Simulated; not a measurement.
**What other settings do to the phonons of (NaCl)2(LiBr)2 [001] superlattice, started as rocksalt type**

Which inputs matter for the phonons of (NaCl)2(LiBr)2 [001] superlattice, started as rocksalt type, and which break the run?

Program: an electronic-structure code. Level of theory: DFT PBEsol, scalar-relativistic, plane waves, PAW. Results are calculated unless marked as measured.

The structure was built from a prototype and need not be the compound's stable phase.

## 1. Set-up

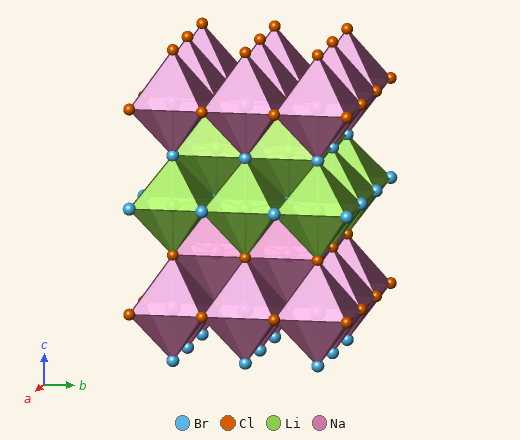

The starting structure, seen slightly off an axis (bromine blue, chlorine orange, lithium green, sodium pink). 2×2×1 cells are drawn. Some periodic images of atoms are drawn too.

## 2. Zone-centre response

The cell comes from relaxations at this level that are not shown. The zone centre is the only wavevector solved here; it holds the modes that light can see, as far as symmetry allows. The response to a homogeneous field gives the Born charges and the dielectric tensor, and its change with displacement the Raman tensors.

The input, input.yaml:

```yaml
crystal:
  lattice:
    - [2.7586972944, 2.7586972944, 0.0]
    - [-2.7586972944, 2.7586972944, 0.0]
    - [0.0, 0.0, 11.0035352386]
  atoms:
    - { symbol: Br, position: [0.5, 0.5, 0.5069543901] }
    - { symbol: Br, position: [0.0, 0.0, 0.7430456099] }
    - { symbol: Cl, position: [0.5, 0.5, -0.0074519042] }
    - { symbol: Cl, position: [0.0, 0.0, 0.2574519042] }
    - { symbol: Li, position: [0.0, 0.0, 0.497370208] }
    - { symbol: Li, position: [0.5, 0.5, 0.752629792] }
    - { symbol: Na, position: [0.0, 0.0, 0.0024201923] }
    - { symbol: Na, position: [0.5, 0.5, 0.2475798077] }
kpoints:
  mp_grid: { grid: [8, 8, 2] }
hamiltonian:
  xc: pbesol
scf:
  occupations: { method: fixed }
output:
  eigenvalues: true
phonons:
  method: dfpt
  dielectric: true
  rigid_motions: translations
  raman: true
```

Run with:

```console
$ dft run input.yaml --threads 4 --pin off --max-ram 14336MiB --backend cpu --events-out ev --progress --plain --runs-dir out
```

Numbers of over 12 decimals in the logs are rounded to 6 here.

Output:

```text
Engine: dft, x86_64-unknown-linux-gnu
Pseudopotentials: kind: paw
Pseudopotential: Br, paw, valence charge 7, recommended cutoff 420 eV (normal), Br.paw
Pseudopotential: Cl, paw, valence charge 7, recommended cutoff 420 eV (normal), Cl.paw
Pseudopotential: Li, paw, valence charge 3, recommended cutoff 420 eV (normal), Li.paw
Pseudopotential: Na, paw, valence charge 9, recommended cutoff 420 eV (normal), Na.paw
Functional definition: PBEsol
  exchange = pbesol_x
  correlation = pbesol_c
Crystal: 8 atoms, lattice volume = 167.483 Å³
Basis set: ecut = 420 eV, 3325 PW (Γ), exchange–correlation on 60×60×160 points (8 copies of the dense FFT grid, shifted against one another)
Bands: 34, of which v1, the nominal top of the filled ones, is band 26 counted from 1 (25 counted from 0)
Symmetry: 16 space group operations
k-points: 42 of 128 (irreducible under 2 space group operations, time reversal used)
Non-local potential: Br, projectors of the file, l = 0: 2, l = 1: 2, l = 2: 2
Non-local potential: Cl, projectors of the file, l = 0: 2, l = 1: 2, l = 2: 2
Non-local potential: Li, projectors of the file, l = 0: 3, l = 1: 2, l = 2: 1
Non-local potential: Na, projectors of the file, l = 0: 3, l = 1: 2, l = 2: 1
PAW form: soft (Blöchl's): semilocal exchange-correlation on the pseudo side does not see the compensation charge
PAW frozen core: Br, regenerated for the run's functional, and the local potential with it (the file was generated under x = pbe(κ = 0.804, μ = 0.219515), c = pbe(β = 0.066725))
PAW frozen core: Cl, regenerated for the run's functional, and the local potential with it (the file was generated under x = pbe(κ = 0.804, μ = 0.219515), c = pbe(β = 0.066725))
PAW frozen core: Na, regenerated for the run's functional, and the local potential with it (the file was generated under x = pbe(κ = 0.804, μ = 0.219515), c = pbe(β = 0.066725))
PAW one-centre angular grid: Br, 110 points (default); XC on 64 Gauss nodes
PAW one-centre angular grid: Cl, 110 points (default); XC on 64 Gauss nodes
PAW one-centre angular grid: Li, 110 points (default); XC on 64 Gauss nodes
PAW one-centre angular grid: Na, 110 points (default); XC on 64 Gauss nodes
Initial density: superposition of atomic densities (neutral atoms: chi_scale 0, normalization atom), corrected by the library's trained network
Initial wavefunctions: pseudopotential atomic-orbital guess
Functional: x = pbesol(κ = 0.804, μ = 0.123457), c = pbesol(β = 0.046)
SCF iter   1: F=—  HF=-10965.689747 eV  |F-HF|=—  |Δ(HF+E_count)|=         —  Δρ=3.36e-3  dr2=3.04e-2  ethr=1.77e-3  ⟨swp⟩=5.5  Hψ=5476  notcnv=0  defer=221
preconditioner: auto → Resta (q_TF=auto, 2.245 Å⁻¹)  ε∞=2.8  [insulator: Δε(μ)=4.667 eV  Ē_g=11.981 eV  n_scr=26 (ndim 8)  ℏωp=16.2 eV  f_vac=0.001  ε∞_Penn≈2.8]
SCF iter   2: F=—  HF=-10965.679798 eV  |F-HF|=—  |Δ(HF+E_count)|=   9.95e-3  Δρ=1.23e-3  dr2=4.18e-3  ethr=5.85e-5  ⟨swp⟩=2.5  Hψ=2394  notcnv=0  defer=250
SCF iter   3: F=—  HF=-10965.678878 eV  |F-HF|=—  |Δ(HF+E_count)|=   9.20e-4  Δρ=3.90e-4  dr2=2.94e-4  ethr=8.04e-6  ⟨swp⟩=2.4  Hψ=1938  notcnv=0  defer=250
SCF iter   4: F=—  HF=-10965.678931 eV  |F-HF|=—  |Δ(HF+E_count)|=   5.29e-5  Δρ=6.92e-5  dr2=8.75e-6  ethr=5.65e-7  ⟨swp⟩=2.2  Hψ=1840  notcnv=0  defer=252
SCF iter   5: F=—  HF=-10965.678938 eV  |F-HF|=—  |Δ(HF+E_count)|=   6.32e-6  Δρ=1.45e-5  dr2=2.74e-7  ethr=1.68e-8  ⟨swp⟩=2.0  Hψ=1880  notcnv=0  defer=205
SCF iter   6: F=—  HF=-10965.678936 eV  |F-HF|=—  |Δ(HF+E_count)|=   1.54e-6  Δρ=3.13e-6  dr2=1.30e-8  ethr=5.28e-10  ⟨swp⟩=2.0  Hψ=2323  notcnv=0  defer=165
SCF iter   7: F=—  HF=-10965.678936 eV  |F-HF|=—  |Δ(HF+E_count)|=   1.01e-8  Δρ=9.63e-7  dr2=9.25e-10  ethr=2.50e-11  ⟨swp⟩=2.0  Hψ=2382  notcnv=0  defer=165
SCF iter   8: F=-10965.678936 eV  HF=-10965.678936 eV  |F-HF|=2.91e-11  |Δ(HF+E_count)|=  3.93e-10  Δρ=2.04e-7  dr2=6.97e-11  ethr=1.00e-12  ⟨swp⟩=16.1  Hψ=10748  notcnv=0
SCF 1 converged in 8 iterations: F = -10965.678936 eV  dr2 = 6.97e-11
  greatest PAW one-centre occupation: 0.999 electrons in one spin orbital (limit 2), on the Li atom at site 5 (counted from 0), in its partial waves of l = 0
DFPT response loops at Γ: preconditioner auto → Resta (q_TF=auto, 2.245 Å⁻¹)  ε∞=3.6 (no band partly filled); β = 1.00, the filter's whole step (`scf.mixing.beta` (0.50) is not read by the response loops at its default; to damp them type it under 1.00, their step now; it binds the ground state too); Broyden in place of MSR1
── the response to a field inside a basis, on 8×8×4 k-points: an SCF that follows is theirs, and a resumed run solves both again ──
Bands: 27, of which v1, the nominal top of the filled ones, is band 26 counted from 1 (25 counted from 0)
k-points: 20 of 256
Initial density: handed on by an earlier stage of this run
Initial wavefunctions: pseudopotential atomic-orbital guess (no wavefunctions were taken with the density)
Eigensolver: Dense (20 Hₖ)
SCF iter   1: F=—  HF=-10965.638705 eV  |F-HF|=—  |Δ(HF+E_count)|=         —  Δρ=1.84e-4  dr2=1.27e-5  ethr=1.00e-1
preconditioner: auto → Resta (q_TF=auto, 2.245 Å⁻¹)  ε∞=3.3  [insulator: Δε(μ)=4.910 eV  Ē_g=10.611 eV  n_scr=26 (ndim 8)  ℏωp=16.2 eV  f_vac=0.000  ε∞_Penn≈3.3]
SCF iter   2: F=—  HF=-10965.638721 eV  |F-HF|=—  |Δ(HF+E_count)|=   1.61e-5  Δρ=9.61e-5  dr2=3.68e-6  ethr=2.44e-8
SCF iter   3: F=—  HF=-10965.638728 eV  |F-HF|=—  |Δ(HF+E_count)|=   6.68e-6  Δρ=6.69e-6  dr2=4.54e-8  ethr=7.08e-9
SCF iter   4: F=—  HF=-10965.638728 eV  |F-HF|=—  |Δ(HF+E_count)|=   2.88e-8  Δρ=1.72e-6  dr2=3.53e-9  ethr=8.73e-11
SCF iter   5: F=-10965.638728 eV  HF=-10965.638728 eV  |F-HF|=8.00e-11  |Δ(HF+E_count)|=   4.97e-9  Δρ=2.13e-7  dr2=6.31e-11  ethr=6.78e-12
SCF 1 converged in 5 iterations: F = -10965.638728 eV  dr2 = 6.31e-11
  greatest PAW one-centre occupation: 0.999 electrons in one spin orbital (limit 2), on the Na atom at site 6 (counted from 0), in its partial waves of l = 0
DFPT response loops at Γ: preconditioner auto → Resta (q_TF=auto, 2.245 Å⁻¹)  ε∞=3.5 (no band partly filled); β = 1.00, the filter's whole step (`scf.mixing.beta` (0.50) is not read by the response loops at its default; to damp them type it under 1.00, their step now; it binds the ground state too); Broyden in place of MSR1
DFPT response loops at Γ: mixed as the last ones told, above
SCF converged after 8 iterations
Free energy (F): -10965.678936 eV
Harris-Foulkes:  -10965.678936 eV  (|F-HF|=2.91e-11)
Internal energy: -10965.678936 eV  (E = F + TS)
E sigma→0 (E₀):  -10965.678936 eV
Fermi energy:    2.075131 eV
--- Per-component energies (eV) ---
  E_band       = -658.572245
  E_kinetic    = 876.936756
[...]
ASR residual per site (eV/Å²): 2.79e-4 2.79e-4 3.37e-4 3.37e-4 5.48e-4 5.48e-4 2.88e-4 2.88e-4
  Γ frequencies (cm⁻¹): 0.00 0.00 0.00 56.14 56.14 61.02 61.02 78.14 78.14 103.87 107.99 144.18 150.37 150.37 153.10 153.10 161.57 181.94 188.98 188.98 192.78 192.78 238.49 244.10
  ε∞ (high-frequency dielectric tensor):
        3.038588    -0.000000     0.000000
       -0.000000     3.038588     0.000000
        0.000000     0.000000     2.977847
  ε⁰ (static dielectric tensor: ions relaxed, cell fixed):
       11.455112     0.000000    -0.000000
        0.000000    11.455112     0.000000
       -0.000000     0.000000    10.322715
  ε⁰ − ε∞ (ionic part):
        8.416524     0.000000    -0.000000
        0.000000     8.416524     0.000000
       -0.000000     0.000000     7.344868
  softest optical mode at Γ: 56.14 cm⁻¹; the repairs (sum rule, projections) moved no ω² at Γ by more than (4.74 cm⁻¹)²
  Born effective charges Z* (e; rows j = field, columns β = displacement):
    site 0:
        -1.22106    0.00000   -0.00000
        -0.00000   -1.22106    0.00000
        -0.00000   -0.00000   -0.99662
    site 1:
        -1.22106   -0.00000    0.00000
        -0.00000   -1.22106    0.00000
         0.00000   -0.00000   -0.99662
    site 2:
        -1.08923    0.00000    0.00000
         0.00000   -1.08923   -0.00000
        -0.00000   -0.00000   -1.29768
    site 3:
        -1.08923    0.00000    0.00000
        -0.00000   -1.08923    0.00000
        -0.00000   -0.00000   -1.29768
    site 4:
         1.23994   -0.00000    0.00000
         0.00000    1.23994    0.00000
         0.00000    0.00000    1.10957
    site 5:
         1.23994   -0.00000    0.00000
         0.00000    1.23994    0.00000
        -0.00000   -0.00000    1.10957
    site 6:
         1.07035   -0.00000   -0.00000
         0.00000    1.07035    0.00000
         0.00000   -0.00000    1.18473
    site 7:
         1.07035   -0.00000    0.00000
         0.00000    1.07035   -0.00000
        -0.00000   -0.00000    1.18473
  Z* charge neutrality: 1.152e-2 e pre-enforcement
  solved inside a basis spanned on kpoints, on 8×8×4 k-points: ε∞ is read to err by 9.1e-3, Z* by 1.2e-2 e (field_mesh: kpoints solves on kpoints); Z* is corrected for what the basis lacks
  Raman tensors (in the event stream and the table raman_tensors.tsv): an entry may err by 6.4e-2 Å², one of the second-order susceptibility by 2.1e-19 pm/V (basis, points and sum rule); their sum over the sites missed zero by 1.370e-16 Å² ahead of its enforcement
  optical modes at Γ without the LO–TO term, one row a degenerate level:
      ω (cm⁻¹)  modes    IR ((D/Å)²/amu)  static Raman (Å⁴/amu)  depolarisation
         56.14      2             0.4801                 0.0000               —
         61.02      2             0.0000                 0.0923           0.750
         78.14      2             0.0000                 0.0057           0.750
        103.87      1             0.0000                 0.1707           0.420
        107.99      1             1.9779                 0.0000               —
        144.18      1             0.0000                 0.0257           0.329
        150.37      2            21.3842                 0.0000               —
        153.10      2             0.0000                 0.0018           0.750
        161.57      1             9.7235                 0.0000               —
        181.94      1             0.0000                 0.0619           0.004
        188.98      2             7.9889                 0.0000               —
        192.78      2             0.0000                 0.0182           0.750
        238.49      1             0.0000                 4.8195           0.007
        244.10      1             2.0665                 0.0000               —
  optical modes at Γ + LO–TO along q̂ = [1.0000, 0.0000, 0.0000]:
      ω (cm⁻¹)  modes    IR ((D/Å)²/amu)  static Raman (Å⁴/amu)  depolarisation
         56.14      1             0.2401                 0.0000               —
         58.42      1             0.0160                 0.0000               —
         61.02      2             0.0000                 0.0923           0.750
         78.14      2             0.0000                 0.0057           0.750
        103.87      1             0.0000                 0.1707           0.420
        107.99      1             1.9779                 0.0000               —
        144.18      1             0.0000                 0.0257           0.329
        150.37      1            10.6921                 0.0000               —
        153.10      2             0.0000                 0.0018           0.750
        161.57      1             9.7235                 0.0000               —
        177.67      1             0.1556                 0.0000               —
        181.94      1             0.0000                 0.0619           0.004
        188.98      1             3.9944                 0.0000               —
        192.78      2             0.0000                 0.0182           0.750
        238.49      1             0.0000                 4.8195           0.007
        244.10      1             2.0665                 0.0000               —
        298.42      1            14.7550                 0.0000               —
  optical modes at Γ + LO–TO along q̂ = [0.0000, 1.0000, 0.0000]:
      ω (cm⁻¹)  modes    IR ((D/Å)²/amu)  static Raman (Å⁴/amu)  depolarisation
         56.14      1             0.2401                 0.0000               —
         58.42      1             0.0160                 0.0000               —
         61.02      2             0.0000                 0.0923           0.750
         78.14      2             0.0000                 0.0057           0.750
        103.87      1             0.0000                 0.1707           0.420
        107.99      1             1.9779                 0.0000               —
        144.18      1             0.0000                 0.0257           0.329
        150.37      1            10.6921                 0.0000               —
        153.10      2             0.0000                 0.0018           0.750
        161.57      1             9.7235                 0.0000               —
        177.67      1             0.1556                 0.0000               —
        181.94      1             0.0000                 0.0619           0.004
        188.98      1             3.9944                 0.0000               —
        192.78      2             0.0000                 0.0182           0.750
        238.49      1             0.0000                 4.8195           0.007
        244.10      1             2.0665                 0.0000               —
        298.42      1            14.7550                 0.0000               —
  optical modes at Γ + LO–TO along q̂ = [0.0000, 0.0000, 1.0000]:
      ω (cm⁻¹)  modes    IR ((D/Å)²/amu)  static Raman (Å⁴/amu)  depolarisation
         56.14      2             0.4801                 0.0000               —
         61.02      2             0.0000                 0.0923           0.750
         78.14      2             0.0000                 0.0057           0.750
        103.87      1             0.0000                 0.1707           0.420
        116.36      1             0.0878                 0.0000               —
        144.18      1             0.0000                 0.0257           0.329
        150.37      2            21.3842                 0.0000               —
        153.10      2             0.0000                 0.0018           0.750
        181.94      1             0.0000                 0.0619           0.004
        188.98      2             7.9889                 0.0000               —
        192.78      2             0.0000                 0.0182           0.750
        224.10      1             1.3141                 0.0000               —
        238.49      1             0.0000                 4.8195           0.007
        304.09      1            12.3659                 0.0000               —
```

It took 2.3 min on 4 threads of AMD EPYC 9R14 (Zen 4), shared host; peak memory 2.2 GiB.

This step gave:

| Property | Result |
| --- | --- |
| gap on the k-mesh | 4.587 eV |
| volume per atom | 20.94 Å³ |
| sum-rule residual before enforcement | 5.48e-4 eV/Å² |
| miss of the charge sum rule | 0.01152 e |
| estimated error of the dielectric tensor | 0.009083 |
| estimated error of the Born charges | 0.01156 e |
| point group | 4/mmm |
| highest optical mode at the zone centre (no LO-TO term) | 244.1 cm⁻¹ |
| lowest optical zone-centre mode | 56.14 cm⁻¹ |
| mean high-frequency dielectric constant | 3.018 |
| largest Born charge (third of the trace) | 1.196 e |
| mean static dielectric constant | 11.08 |
| top of the zone-centre spectrum with the field | 304.1 cm⁻¹ |

Without the LO-TO term. Patterns of degenerate modes are one choice out of their space. Modes at Γ, with each element's share of the kinetic energy:

```
mode  frequency (cm⁻¹)  symmetry  Br %  Cl %  Li %  Na %
   1               0.0  acoustic    55    24     5    16
   2               0.0  acoustic    55    24     5    16
   3               0.0  acoustic    55    24     5    16
   4              56.1        Eu    41    32     0    27
   5              56.1        Eu    41    32     0    27
   6              61.0        Eg    57    24     5    15
   7              61.0        Eg    57    24     5    15
   8              78.1        Eg    39    33     1    28
   9              78.1        Eg    39    33     1    28
  10             103.9       A1g    84     2     0    14
  11             108.0       A2u    26    61    10     2
  12             144.2       A1g     1    89     9     1
  13             150.4        Eu     4     0    95     1
  14             150.4        Eu     4     0    95     1
  15             153.1        Eg     5     0    95     0
  16             153.1        Eg     5     0    95     0
  17             161.6       A2u    14     6    15    64
  18             181.9       A1g    13     3    12    72
  19             189.0        Eu     0    43     0    56
  20             189.0        Eu     0    43     0    56
  21             192.8        Eg     0    44     0    56
  22             192.8        Eg     0    44     0    56
  23             238.5       A1g     2     6    79    13
  24             244.1       A2u     4     8    70    17
```

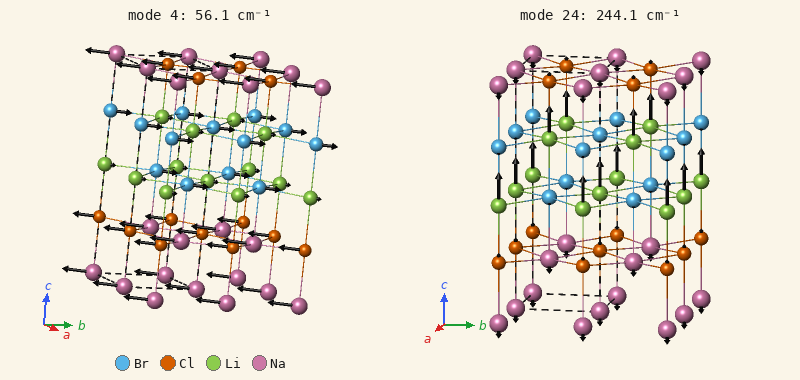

Displacement patterns of modes 4 and 24 at Γ; arrows are exaggerated. 2×2×1 cells are drawn. Some periodic images of atoms are drawn too.

Before it was imposed, the acoustic sum rule was missed by 5.5e-4 eV/Å² and the charge sum rule by 0.012 e. Small misses are needed for a sound result but don't prove that mesh and cutoff are converged. The lowest optical mode is real, 56.1 cm⁻¹.

(Continued in part 2 of 2.)

[Logs are printed without paths, hosts, clocks, repeated set-up lines and the standing remarks that a program may print on its own settings, such as how far it seeks lower states.]

[Hosts, paths, dates, database ids (printed as entryN), source tags and the programs' standing remarks are cut or masked in the printed files.]
